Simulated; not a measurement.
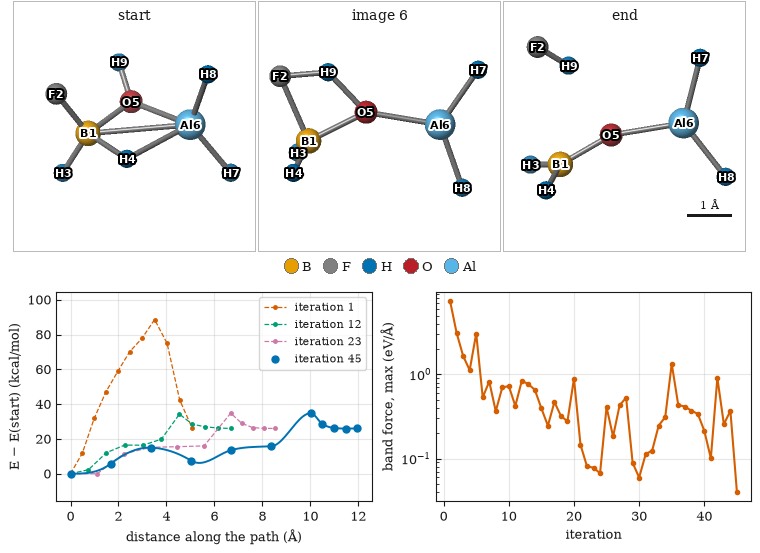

NEB run on AlBH5OF. Images are numbered from 0 (start) to 10 (end). The plot follows the band through its iterations. A ball-and-stick model, seen face on.

Computed with an electronic-structure code, RKS B3LYP-D4/def2-SVP. Run with 9 movable images; climbing image; force threshold 0.05 eV/Å; iteration limit 60; starting path through a guess of the saddle point.

Q: Did the band converge, and can the barrier be trusted?

A: The run is converged, with reservations. The band converged in 45 iterations. The largest component of the band force went from 7.4 to 0.04 eV/Å. The climbing image converged on the top of the path. Its vibrational analysis gives one imaginary mode (909i cm⁻¹), as a transition state must have. The first iteration put the highest image at 88.6 kcal/mol. Forward barrier 34.8 kcal/mol, backward barrier 8.8 kcal/mol, with image 6 at the top; the reaction energy is +26.0 kcal/mol. The profile has 2 maxima (images 2, 6) with a dip at image 3 (+7.6 kcal/mol), so the process runs in steps.

Cost: 8.9 min on 2 threads of AMD EPYC 7R43 64-Core Processor (Zen 3), on a shared host, peak memory 0.17 GiB.
